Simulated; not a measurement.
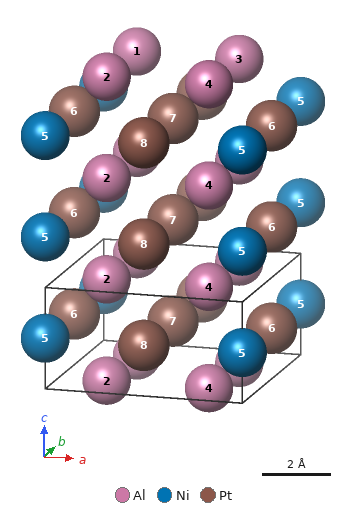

Starting structure of crystalline Al4NiPt3 (a generated structure, set up in P4/mmm). The picture is a spheres-only view of the cell of the calculation, repeated 1 × 1 × 3 with one cell outlined, seen slightly off an axis.

Method: DFT PBE, scalar-relativistic, plane waves, PAW.

Input file:
```yaml
crystal:
  lattice:
    - [6.0596690085, 0.0, 0.0]
    - [0.0, 6.0596690085, 0.0]
    - [0.0, 0.0, 3.0807139316]
  atoms:
    - { symbol: Al, position: [0.2403726507, 0.7596273493, 0.0] }
    - { symbol: Al, position: [0.2403726507, 0.2403726507, 0.0] }
    - { symbol: Al, position: [0.7596273493, 0.7596273493, 0.0] }
    - { symbol: Al, position: [0.7596273493, 0.2403726507, 0.0] }
    - { symbol: Ni, position: [0.0, 0.0, 0.5] }
    - { symbol: Pt, position: [0.0, 0.5, 0.5] }
    - { symbol: Pt, position: [0.5, 0.5, 0.5] }
    - { symbol: Pt, position: [0.5, 0.0, 0.5] }
basis:
  ecutwfc: 420
kpoints:
  mp_grid: { grid: [6, 6, 12] }
hamiltonian:
  xc: pbe
scf:
  occupations: { method: gaussian, width: 0.1 }
output:
  forces: true
  stress: true
  eigenvalues: true
  write_density: true
  write_potential: true
  elf: true
  volumetric_format: npy
relax:
  adjacent_minimum: "off"
  f_tol: 0.01
  max_steps: 80
  cell: { stress_tol: 0.05 }
```

Launched with:
```bash
dft run input.yaml --threads 1 --pin off --max-ram 2560MiB --backend cpu --events-out ev --progress --plain --runs-dir out
```

### Predict the outcome.

No atom moves by more than 0.005 Å relative to the cell. The volume changes by −0.1 %, with a = b 6.060 → 6.031 Å (−0.5 %), c 3.081 → 3.107 Å (+0.9 %). Among the contacts that change: Pt6–Pt6 3.081 → 3.107 Å, Ni5–Pt6 3.030 → 3.015 Å, Pt6–Pt7 3.030 → 3.015 Å, Al1–Al2 2.913 → 2.899 Å. The space group stays P4/mmm (No. 123). Over 2 accepted moves (3 points after the start) the energy falls by 0.2 meV per atom. Largest force component: 0.0054 eV/Å at the start, 0.0013 eV/Å at the end. Pressure: −0.19 GPa at the start and 0.00 GPa at the end. The SCF was repeated once at an unchanged geometry on a basis and grid sized afresh for the cell, which shifted the energy by less than 0.05 meV per atom at most.

The structure at the end:

```
Al Ni Pt
1.0
     6.03054    0.00000    0.00000
     0.00000    6.03054    0.00000
     0.00000    0.00000    3.10744
Al Ni Pt
4 1 3
Direct
  0.24040 0.75960 0.00000
  0.24040 0.24040 0.00000
  0.75960 0.75960 0.00000
  0.75960 0.24040 0.00000
  0.00000 0.00000 0.50000
  0.00000 0.50000 0.50000
  0.50000 0.50000 0.50000
  0.50000 0.00000 0.50000
```

The end point in the same view:

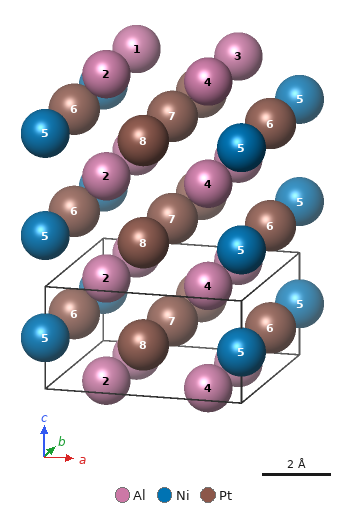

The PBE cell relaxation behind this (8 atoms in its input) took 4.3 min on one thread of Intel Xeon at 2.5 GHz (Skylake/Cascade Lake), with a peak memory of 0.62 GiB. The host was shared, so the time is rough. The program was a development build.
